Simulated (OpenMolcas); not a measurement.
**Multiconfigurational calculation for Pr³⁺ complex**

System: Pr³⁺ with 6 ligands (O; octahedron, 2.405 Å), embedded in CaO by model potentials and point charges, whose field is part of the energies.
Method: state-averaged CASSCF, active space 2 electrons in the shell 4f, basis ANO-RCC-VDZP on the metal and ANO-RCC-VDZP on the ligands, DKH2 scalar Hamiltonian, spin-orbit coupling by RASSI with atomic mean-field integrals (OpenMolcas).

Input:
```
&GATEWAY
Basis set
Pr.ANO-RCC-VDZP.
Pr1 0.0 0.0 0.0 Angstrom
End of basis
Basis set
O.ANO-RCC-VDZP.
L1 2.405000 0.000000 0.000000 Angstrom
L2 0.000000 2.405000 0.000000 Angstrom
L3 0.000000 0.000000 2.405000 Angstrom
End of basis
Basis set
Ca.EMB-AIMP.Pascual.13s7p.1s1p.ECP.CaO.
PseudoCharge
* 3 symmetry-unique lattice sites within 7.6 angstrom
End of basis
Basis set
Ca.EMB-AIMP.Pascual.0s.0s.ECP.CaO.
PseudoCharge
* 24 symmetry-unique lattice sites within 7.6 angstrom
End of basis
Basis set
O.EMB-AIMP.Pascual.0s.0s.ECP.CaO.
PseudoCharge
* 31 symmetry-unique lattice sites within 7.6 angstrom
End of basis
Symmetry
XYZ
AngMom=0.0 0.0 0.0
AMFI
RICD
XField
1037 Angstrom 0
* Evjen-weighted lattice charges
&SEWARD
&RASSCF
FileOrb=start.orb
Symmetry=1
Spin=3
nActEl=2 0 0
Inactive=30 27
Ras2=0 7
CIRoot=21 21 1
SDav=21
CIMx=300
Iter=150 100
PrWF=0.3
OrbListing=Nothing
MaxOrb=0
LevShft=1.0
>>> COPY $Project.JobIph JOB001
&RASSCF
FileOrb=start.orb
Symmetry=1
Spin=1
nActEl=2 0 0
Inactive=30 27
Ras2=0 7
CIRoot=28 28 1
SDav=28
CIMx=300
Iter=150 100
PrWF=0.3
OrbListing=Nothing
MaxOrb=0
CIOnly
LevShft=1.0
>>> COPY $Project.JobIph JOB002
&RASSI
NrOfJobIphs=2 21 27
1 2 3 4 5 6 7 8 9 10 11 12 13 14 15 16 17 18 19 20 21
1 2 3 4 5 6 7 8 9 10 11 12 13 14 15 16 17 18 19 20 21 22 23 24 25 26 27
IphNames
JOB001
JOB002
EJob
SpinOrbit
DIPRint=1.0
SOCoupling=1000.0
Subsets=2
Property=9
'ANGMOM' 1 'ANGMOM' 2 'ANGMOM' 3 'MLTPL  1' 1 'MLTPL  1' 2 'MLTPL  1' 3
'AMFI' 1 'AMFI' 2 'AMFI' 3
SOProperty=3
'ANGMOM' 1 'ANGMOM' 2 'ANGMOM' 3
```

The file start.orb holds starting orbitals from an earlier step. A driver script formed the levels outside the program, from RASSI's spin-orbit matrix and the active-space energies, averaged over the components of each term or state.

Hardware: 1 thread of Arm Neoverse V1, 24 GiB of memory available, shared host.

Run as:
```bash
OMP_NUM_THREADS=1 MOLCAS_MEM=2457 MOLCAS_PROJECT=a pymolcas a.inp > a.log  # once for each step of the input, in one work folder
```

Output (extracts):
```
--- SEWARD ---
Basis set label: PR.ANO-RCC...7S6P4D2F1G.

      Electronic valence basis set:
      ------------------
      Associated Effective Charge  59.000000 au
      Associated Actual Charge     59.000000 au
      Nuclear Model: Point charge

      Shell  nPrim  nBasis  Cartesian Spherical Contaminant
         s      25       7        X
         p      22       6        X
         d      15       4                 X
         f      11       2                 X
         g       4       1                 X
                  Relativistic Douglas-Kroll-Hess integrals:
                    - DKH order of Hamiltonian: 2
                    - DKH order of Properties : 0
                  Atomic mean-field integrals
--- RASSCF ---
Wave function specifications:
      -----------------------------

      Number of closed shell electrons         114
      Number of electrons in active shells       2
      Max number of holes in RAS1 space          0
      Max nr of electrons in RAS3 space          0
      Number of inactive orbitals               57
      Number of active orbitals                  7
      Number of secondary orbitals             112
      Spin quantum number                      1.0
      State symmetry                             1
Orbital specifications:
      -----------------------

      Symmetry species                           1   2
                                                ag  au
      Frozen orbitals                            0   0
      Inactive orbitals                         30  27
      Active orbitals                            0   7
      RAS1 orbitals                              0   0
      RAS2 orbitals                              0   7
      RAS3 orbitals                              0   0
      Secondary orbitals                        60  52
      Deleted orbitals                           0   0
      Number of basis functions                 90  86
      Number of CSFs                            21
      Number of root(s) required                21
      Iter CI   SX   CI       RASSCF       Energy    max ROT     max BLB   max BLB  Level Ln srch  Step   QN
          iter iter root      energy       change     param      element    value   shift minimum  type update
 Nr of preliminary CI iterations:   1
      Total energies have been shifted. Add                -9000.00 au
        1   1    9    0  -685.13476410    0.00E+00  -6.81E-02   14  48 2 -4.81E-01*  0.93   0.00    SX    NO
        2   1   10    0  -686.75883130   -1.62E+00*  7.35E-02   30  33 1  2.30E-01*  0.57   0.00    SX    NO
        3   1   10    0  -687.10954963   -3.51E-01*  3.65E-02   30  33 1  1.01E-01*  0.54   0.00    SX    NO
        4   1    9    0  -687.16671487   -5.72E-02*  1.84E-02   30  33 1  5.19E-02*  0.56   0.00    SX    NO
        5   1    9    0  -687.17983557   -1.31E-02* -1.59E-02   30  33 1  2.56E-02*  0.58   1.95    LS   YES
        6   1    9    0  -687.18394304   -4.11E-03* -2.12E-03   12  44 2 -7.28E-03*  0.59   1.10    QN   YES
        7   1    8    0  -687.18440807   -4.65E-04* -1.25E-03   15  49 2 -3.21E-03*  0.59   1.33    QN   YES
        8   1    7    0  -687.18449897   -9.09E-05* -3.31E-04   13  49 1  6.54E-04*  0.59   1.11    QN   YES
        9   1    7    0  -687.18450460   -5.63E-06*  1.60E-04   12  44 2  2.99E-04*  0.59   1.33    QN   YES
       10   1    6    0  -687.18450554   -9.43E-07* -4.45E-05   20  34 1  7.44E-05   0.59   1.20    QN   YES
       11   1    5    0  -687.18450562   -7.77E-08* -6.67E-05   25  32 1  4.35E-05   0.59   2.50    LS   YES
       12   1    6    0  -687.18450554    7.87E-08*  3.69E-05   10  42 2 -1.01E-04*  0.59   0.21    LS   YES
       13   1    6    0  -687.18450562   -8.00E-08* -1.63E-05   13  49 1 -4.57E-05   0.59   1.24    QN   YES
       14   1    5    0  -687.18450563   -1.44E-08* -2.45E-05   20  34 1  1.85E-05   0.59   2.50    LS   YES
       15   1    6    0  -687.18450561    2.02E-08* -1.45E-05   13  49 1  6.29E-05   0.59   0.15    LS   YES
       16   1    5    0  -687.18450564   -2.43E-08*  1.15E-05   13  49 1  2.43E-05   0.59   1.07    QN   YES
       17   1    4    0  -687.18450563    5.40E-09  -7.21E-06   25  32 1  8.67E-06   0.59   0.11    QN   YES
      Convergence after 17 iterations
       18   1    4    0  -687.18450563   -1.05E-09  -7.21E-06   30  33 1  4.70E-06   0.59   0.11    QN   YES
      Natural orbitals and occupation numbers for root  1
      sym 2:  -0.000000   0.348827   0.606875   0.044298   0.348827   0.606875   0.044298
      Natural orbitals and occupation numbers for root  2
      sym 2:  -0.000000   0.346838   0.346838   0.607841   0.045322   0.607841   0.045322
      Natural orbitals and occupation numbers for root  3
      sym 2:   0.044295   0.348833   0.606872  -0.000000   0.348833   0.606872   0.044295
::    RASSCF root number  1 Total energy:  -9687.21518261
::    RASSCF root number  2 Total energy:  -9687.21518261
::    RASSCF root number  3 Total energy:  -9687.21518261
::    RASSCF root number  4 Total energy:  -9687.21150582
::    RASSCF root number  5 Total energy:  -9687.21150582
::    RASSCF root number  6 Total energy:  -9687.21150582
::    RASSCF root number  7 Total energy:  -9687.20901086
::    RASSCF root number  8 Total energy:  -9687.20901086
::    RASSCF root number  9 Total energy:  -9687.20901086
::    RASSCF root number 10 Total energy:  -9687.20900625
::    RASSCF root number 11 Total energy:  -9687.20900625
::    RASSCF root number 12 Total energy:  -9687.18557018
::    RASSCF root number 13 Total energy:  -9687.18557018
::    RASSCF root number 14 Total energy:  -9687.18557018
::    RASSCF root number 15 Total energy:  -9687.18346287
::    RASSCF root number 16 Total energy:  -9687.18346287
::    RASSCF root number 17 Total energy:  -9687.18346287
::    RASSCF root number 18 Total energy:  -9687.18128443
::    RASSCF root number 19 Total energy:  -9687.08704146
::    RASSCF root number 20 Total energy:  -9687.08704146
::    RASSCF root number 21 Total energy:  -9687.08704146
--- RASSCF ---
Wave function specifications:
      -----------------------------

      Number of closed shell electrons         114
      Number of electrons in active shells       2
      Max number of holes in RAS1 space          0
      Max nr of electrons in RAS3 space          0
      Number of inactive orbitals               57
      Number of active orbitals                  7
      Number of secondary orbitals             112
      Spin quantum number                      0.0
      State symmetry                             1
Orbital specifications:
      -----------------------

      Symmetry species                           1   2
                                                ag  au
      Frozen orbitals                            0   0
      Inactive orbitals                         30  27
      Active orbitals                            0   7
      RAS1 orbitals                              0   0
      RAS2 orbitals                              0   7
      RAS3 orbitals                              0   0
      Secondary orbitals                        60  52
      Deleted orbitals                           0   0
      Number of basis functions                 90  86
      Number of CSFs                            28
      Number of root(s) required                28
      Iter CI   SX   CI       RASSCF       Energy    max ROT     max BLB   max BLB  Level Ln srch  Step   QN
          iter iter root      energy       change     param      element    value   shift minimum  type update
 Nr of preliminary CI iterations:   1
        1   1    0    0 -9687.12219101    0.00E+00   0.00E+00   29  36 2 -5.29E-03*  0.00   0.00    SX    NO
      Natural orbitals and occupation numbers for root  1
      sym 2:   0.103549   0.000000   0.880313   0.819095   0.048281   0.038641   0.110120
      Natural orbitals and occupation numbers for root  2
      sym 2:   0.054461   0.000000   0.134981   0.356228   0.294715   1.111431   0.048184
      Natural orbitals and occupation numbers for root  3
      sym 2:   0.222088   1.275333   0.019468   0.019468   0.222088   0.019467   0.222088
::    RASSCF root number  1 Total energy:  -9687.18315896
::    RASSCF root number  2 Total energy:  -9687.18315896
::    RASSCF root number  3 Total energy:  -9687.18289827
::    RASSCF root number  4 Total energy:  -9687.18287421
::    RASSCF root number  5 Total energy:  -9687.18287421
::    RASSCF root number  6 Total energy:  -9687.18287421
::    RASSCF root number  7 Total energy:  -9687.17780423
::    RASSCF root number  8 Total energy:  -9687.17780423
::    RASSCF root number  9 Total energy:  -9687.17780423
::    RASSCF root number 10 Total energy:  -9687.12073142
::    RASSCF root number 11 Total energy:  -9687.12073142
::    RASSCF root number 12 Total energy:  -9687.12073142
::    RASSCF root number 13 Total energy:  -9687.11395571
::    RASSCF root number 14 Total energy:  -9687.11395571
::    RASSCF root number 15 Total energy:  -9687.10195870
::    RASSCF root number 16 Total energy:  -9687.10108122
::    RASSCF root number 17 Total energy:  -9687.10108122
::    RASSCF root number 18 Total energy:  -9687.10108122
::    RASSCF root number 19 Total energy:  -9687.09999611
::    RASSCF root number 20 Total energy:  -9687.09999611
::    RASSCF root number 21 Total energy:  -9687.09999611
::    RASSCF root number 22 Total energy:  -9687.09581288
::    RASSCF root number 23 Total energy:  -9687.09327937
::    RASSCF root number 24 Total energy:  -9687.09327937
::    RASSCF root number 25 Total energy:  -9687.09327937
::    RASSCF root number 26 Total energy:  -9687.09213123
::    RASSCF root number 27 Total energy:  -9687.09213123
::    RASSCF root number 28 Total energy:  -9686.93488970
--- RASSI ---
SPIN-FREE ENERGIES:
  (Shifted by EMIN (a.u.) =      -9687.2151826071)

 SF State       Relative EMIN(au)   Rel lowest level(eV)    D:o, cm**(-1)

     1             0.0000000000        0.0000000000              0.0000
     2             0.0000000000        0.0000000000              0.0000
     3             0.0000000000        0.0000000000              0.0000
     4             0.0036767916        0.1000505969            806.9625
     5             0.0036767916        0.1000505969            806.9625
     6             0.0036767916        0.1000505969            806.9625
     7             0.0061717482        0.1679418229           1354.5422
     8             0.0061717482        0.1679418229           1354.5422
     9             0.0061717482        0.1679418229           1354.5422
    10             0.0061763611        0.1680673472           1355.5546
    11             0.0061763611        0.1680673472           1355.5546
    12             0.0296124248        0.8057951280           6499.1760
    13             0.0296124248        0.8057951280           6499.1760
    14             0.0296124248        0.8057951280           6499.1760
    15             0.0317197398        0.8631380920           6961.6782
    16             0.0317197398        0.8631380920           6961.6782
    17             0.0317197398        0.8631380920           6961.6782
    22             0.0320237370        0.8714102776           7028.3979
    23             0.0320237370        0.8714102776           7028.3979
    24             0.0322844324        0.8785041595           7085.6139
    25             0.0323084857        0.8791586823           7090.8930
    26             0.0323084857        0.8791586823           7090.8930
    27             0.0323084857        0.8791586823           7090.8930
    18             0.0338981804        0.9224164800           7439.7906
    28             0.0373784757        1.0171201399           8203.6272
    29             0.0373784757        1.0171201399           8203.6272
    30             0.0373784757        1.0171201399           8203.6272
    31             0.0944512847        2.5701503884          20729.6609
    32             0.0944512847        2.5701503884          20729.6609
    33             0.0944512847        2.5701503884          20729.6609
    34             0.1012269907        2.7545267412          22216.7565
    35             0.1012269907        2.7545267412          22216.7565
    36             0.1132240000        3.0809819957          24849.7957
    37             0.1141014791        3.1048594189          25042.3801
    38             0.1141014791        3.1048594189          25042.3801
    39             0.1141014791        3.1048594189          25042.3801
    40             0.1151865914        3.1343868297          25280.5347
    41             0.1151865914        3.1343868297          25280.5347
    42             0.1151865914        3.1343868297          25280.5347
    43             0.1193698221        3.2482183354          26198.6477
Eigenvalues of complex Hamiltonian:
   -----------------------------------
  (Shifted by EMIN (a.u.) =      -9687.2151826071)

 SO State       Relative EMIN(au)   Rel lowest level(eV)    D:o, cm**(-1)

     1            -0.0117440942        0.0000000000              0.0000
     2            -0.0096940548        0.0557844156            449.9317
     3            -0.0096940548        0.0557844149            449.9316
     4            -0.0096940548        0.0557844141            449.9316
     5            -0.0080575771        0.1003152399            809.0970
     6            -0.0080575771        0.1003152402            809.0970
     7            -0.0055248316        0.1692347565           1364.9704
     8            -0.0055248316        0.1692347563           1364.9704
     9            -0.0055248316        0.1692347562           1364.9704
    10             0.0003538637        0.3292022058           2655.1949
    11             0.0003538636        0.3292022039           2655.1948
    12             0.0003538637        0.3292022047           2655.1948
    13             0.0008541508        0.3428157104           2764.9952
    14             0.0008541508        0.3428157110           2764.9952
    15             0.0008541508        0.3428157115           2764.9952
    16             0.0029749748        0.4005262729           3230.4623
    17             0.0029749748        0.4005262720           3230.4622
    18             0.0041103768        0.4314221349           3479.6542
    19             0.0041103768        0.4314221348           3479.6542
    20             0.0041103768        0.4314221348           3479.6542
    21             0.0100163411        0.5921316096           4775.8635
    22             0.0100163410        0.5921316082           4775.8635
    23             0.0105717338        0.6072446152           4897.7581
    24             0.0105717338        0.6072446143           4897.7581
    25             0.0105717338        0.6072446160           4897.7581
    26             0.0123104829        0.6545583885           5279.3694
    27             0.0139481830        0.6991224784           5638.8031
    28             0.0139481830        0.6991224783           5638.8031
    29             0.0139481830        0.6991224782           5638.8031
    30             0.0143666734        0.7105101826           5730.6511
    31             0.0143666734        0.7105101827           5730.6511
    32             0.0143666734        0.7105101826           5730.6511
    33             0.0145026903        0.7142113904           5760.5034
    34             0.0223125384        0.9267281852           7474.5669
    35             0.0223125385        0.9267281863           7474.5669
    36             0.0231342323        0.9490876135           7654.9078
    37             0.0231342323        0.9490876146           7654.9079
    38             0.0231342323        0.9490876136           7654.9078
    39             0.0278124704        1.0763889573           8681.6624
    40             0.0278124704        1.0763889571           8681.6624
    41             0.0278124704        1.0763889570           8681.6624
Weights of the five most important spin-orbit-free states for each spin-orbit state.

 SO State  Total energy (au)           Spin-free states, spin, and weights
 -------------------------------------------------------------------------------------------------------
    1        -0.011744       1 1.0  0.3253    2 1.0  0.3253    3 1.0  0.3253   24 0.0  0.0226    7 1.0  0.0003
    2        -0.009694       2 1.0  0.2978    3 1.0  0.2961    6 1.0  0.1486    5 1.0  0.1365   11 1.0  0.0671
    3        -0.009694       1 1.0  0.2979    3 1.0  0.2974    6 1.0  0.1485    4 1.0  0.1363   11 1.0  0.0520
    4        -0.009694       2 1.0  0.2975    1 1.0  0.2960    4 1.0  0.1489    5 1.0  0.1483   10 1.0  0.0791
    5        -0.008058       4 1.0  0.3674    5 1.0  0.1579    7 1.0  0.1079    3 1.0  0.1037    8 1.0  0.0845
    6        -0.008058       6 1.0  0.3285    5 1.0  0.2357    9 1.0  0.1277    1 1.0  0.1225    8 1.0  0.0449
    7        -0.005525      11 1.0  0.3823    8 1.0  0.2727    9 1.0  0.2727   30 0.0  0.0220    2 1.0  0.0187
    8        -0.005525       7 1.0  0.2726   10 1.0  0.2565    9 1.0  0.2559   11 1.0  0.1308    8 1.0  0.0202
    9        -0.005525      10 1.0  0.3194    7 1.0  0.2729    8 1.0  0.2558   11 1.0  0.0679    9 1.0  0.0201
   10         0.000354       4 1.0  0.2649    5 1.0  0.2645    2 1.0  0.1926    1 1.0  0.1915   10 1.0  0.0738
   11         0.000354       6 1.0  0.2646    5 1.0  0.2417    2 1.0  0.1923    3 1.0  0.1916   11 1.0  0.0626
   12         0.000354       6 1.0  0.2648    4 1.0  0.2414    3 1.0  0.1925    1 1.0  0.1924   11 1.0  0.0486
```

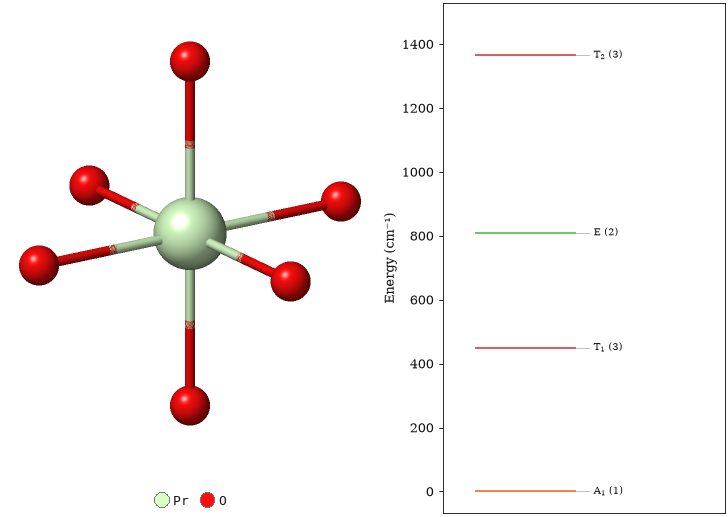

Fig. 1: Pr³⁺ (4f²) as a dopant in CaO, a cluster with its 6 nearest O²⁻ at 2.405 Å (octahedron) embedded in model potentials and point charges; the geometry was set, not optimised, and its levels. Labels give the representation in O, Td, D4 or D3 as the site allows (double group for half-integer spin) where it could be assigned and, in brackets, the degeneracy; spin-free states, where drawn, share the zero of the spin-orbit levels. The ground level is A₁, non-degenerate, 98 % from states of spin multiplicity 3 (of the 28 states of multiplicity 1, 27 enter the spin-orbit step), effective J = 4.01, with |mJ| = 0 the largest share (58 %). The next level lies at 450 cm⁻¹ (T₁). The lowest J multiplet spreads over 1,360 cm⁻¹. The active orbitals hold 99 to 100 % metal character (Löwdin), and the Mulliken charge of the metal is +2.23.

Results in brief:

```tsv
quantity	value
outcome	converged
energy of the lowest spin-free term	−9687.21518 hartree
energy of the lowest spin-orbit level	−9687.22693 hartree
largest spread among components of a term	0.0 cm⁻¹
wall time	35 s
peak memory	0.6 GiB
```

Remarks:

Without dynamic correlation the splittings between terms come out too large, often by 20 to 50 %. Caveats: the geometry is set by hand, with no relaxation.
